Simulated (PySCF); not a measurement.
**AlF₃, SMILES `F[Al](F)F`: what the electrons do**

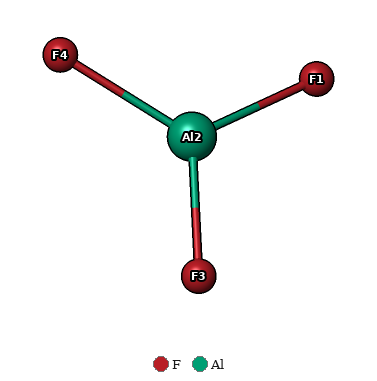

The molecule, with its atoms numbered as below. No frequency check shows the geometry to be a minimum.

Geometry (Å), atoms numbered from 1:

```
F1      -1.0552   -1.2441    0.0000
Al2      0.0000    0.0000    0.0000
F3      -0.5498    1.5359    0.0000
F4       1.6050   -0.2918    0.0000
```

### 1. Bonding charge

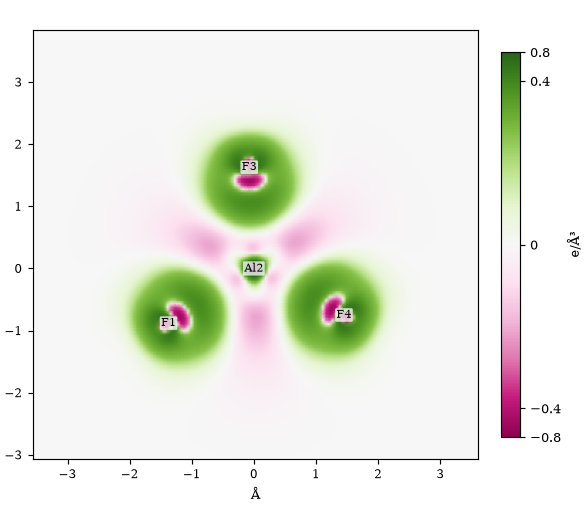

Deformation density (molecule less spherical, spin-averaged free atoms) in the molecular plane; colour scale in e/Å³, logarithmic beyond ±0.1; green: gain, pink: loss.

Computed with PySCF, PBE0/def2-TZVP, geometry: GFN2-xTB.

Question: Describe the bonding that the map shows.

Answer: Al2–F4, Al2–F3 and F1–Al2: +0.11 e/Å³ at the bond critical point (bond length 1.63 Å, Mayer order 1.1); up to 0.6 Å beside the axis the gain reaches +0.35 e/Å³. In all, 1.1 electrons gather in the regions of gain relative to the promolecule. A small or negative value marks a very polar bond, one between electron-rich atoms, whose free-atom densities already overlap strongly, a long bond to a heavier atom, or a closed-shell contact such as a hydrogen bond.

Question: Where do the Hirshfeld charges lie?

Answer: The highest Hirshfeld charge is on Al2 (+0.84 e), the lowest on F1, F3 and F4 (−0.28 e).

### 2. Bond critical points

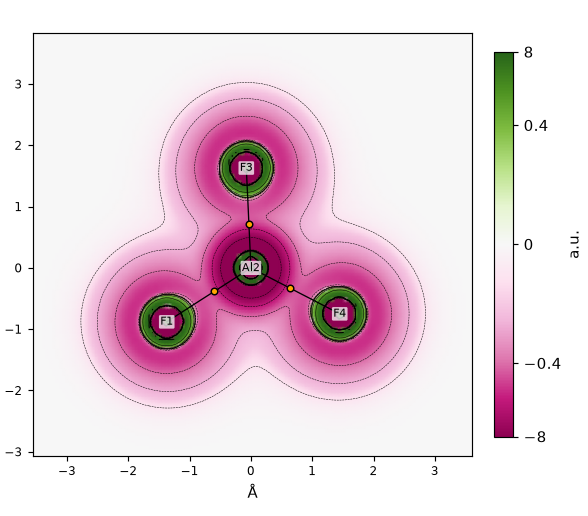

Negative Laplacian of the density (−∇²ρ) in the molecular plane (green positive, pink negative, colour scale in a.u., logarithmic beyond ±0.04), with bond paths and bond critical points (dots).

Question: Sort the bonds in the plane by the sign of ∇²ρ at their critical points.

Answer: At none is it concentrated. Depleted (∇²ρ > 0): Al2–F4, Al2–F3 and F1–Al2 (+1.00 a.u., H = −0.014).

Question: Where along Al2–F4 does the critical point lie?

Answer: 0.71 Å from Al2 and 0.92 Å from F4.

### 3. Local ionisation energy

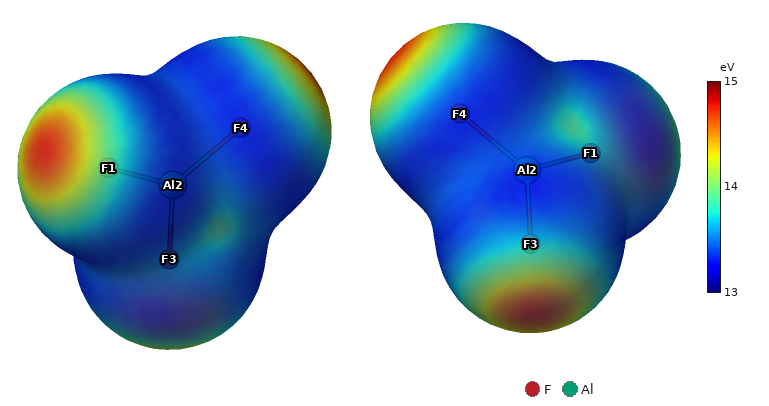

Average local ionisation energy on the surface of electron density 0.001 a.u. (back view left, front view right).

Question: Locate the minima of the map.

Answer: The lowest value is 13.3 eV, off the molecular plane, over F1 (1.8 Å), and at like points elsewhere. For comparison, the highest occupied orbital lies at −11.7 eV.

Question: What volume does the surface enclose, and what is the dipole moment?

Answer: About 66 Å³; the dipole moment is 0.0 D.

### 4. In an electric field

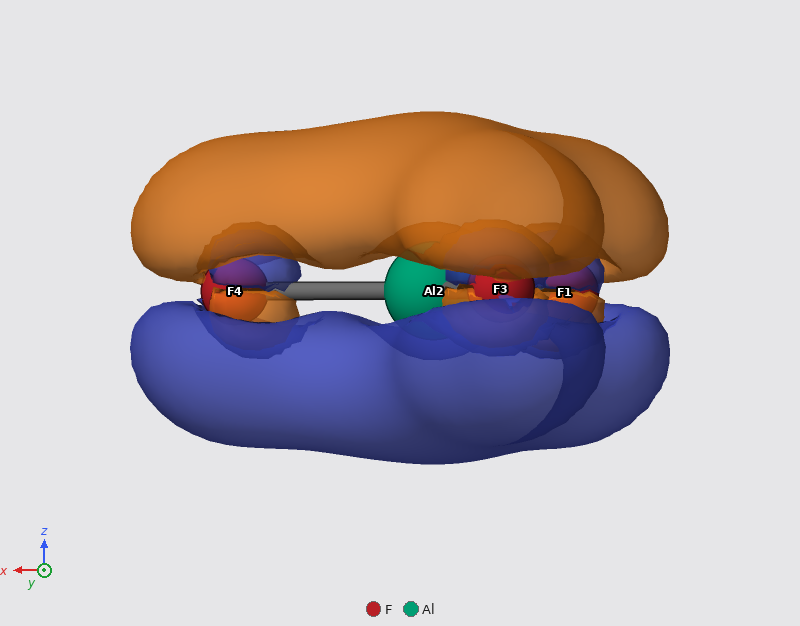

Change of the electron density in a uniform field of 0.41 V/Å, surfaces at ±0.0015 e/Å³ (orange: gain, blue: loss).

Level of theory: B3LYP/6-31+G* (PySCF), at a geometry from GFN2-xTB. The basis has diffuse s and p functions alone, which still leaves polarisabilities too small, most of all across bonds.

Question: Along which Cartesian direction does the field point?

Answer: Along −z: electrons gather on the +z side, against the field.

Question: How large is the response?

Answer: The induced dipole is 0.31 D (along the field); α along this axis, from the fields in both directions, is 15 bohr³ (2.3 Å³).

Question: Which atoms gain and lose the most charge?

Answer: Hardly any: no atom's Hirshfeld charge changes by as much as 0.002 e. The density shifts from one side of each atom to the other; 0.044 electrons are displaced in all.

### 5. Removing or adding an electron

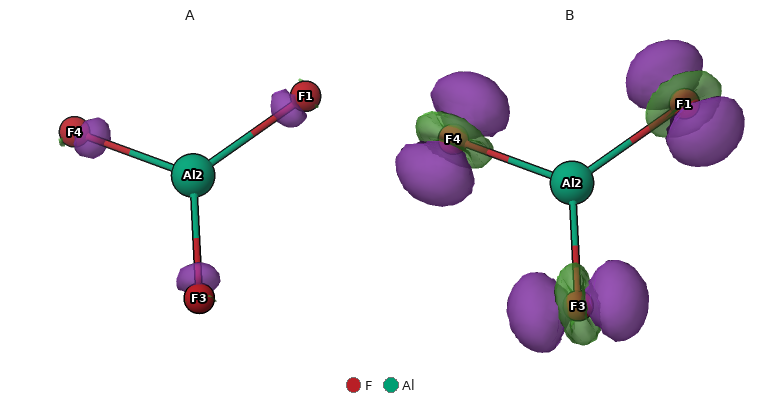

The two Fukui functions at ±0.08 e/Å³ (purple positive, green negative).

Method: PBE0/def2-SVPD; geometry: GFN2-xTB; program: PySCF.

Question: Which panel is f⁻ (electron removed) and which f⁺ (electron added)?

Answer: A is f⁺, B is f⁻. f⁻ (Hirshfeld-condensed) is largest on F1, F3 and F4 (0.26 each) and Al2 (0.23); the vertical ionisation energy is 14.57 eV. f⁺ (Hirshfeld-condensed) is largest on Al2 (0.75); the vertical electron affinity is 0.19 eV (the stability of the anion's solution wasn't checked; the anion's highest orbital has positive energy, so this value and f⁺ depend on the basis).

Question: What chemical potential and hardness follow from the two energies?

Answer: μ = −(I + A)/2 = −7.38 eV and η = I − A = 14.37 eV.

Time and hardware: 3 timed runs behind this (inputs of 4 atoms) took 8.4 to 68 s of wall time each, on one thread of AMD EPYC 7R43 (Zen 3). The hosts were shared with other jobs.
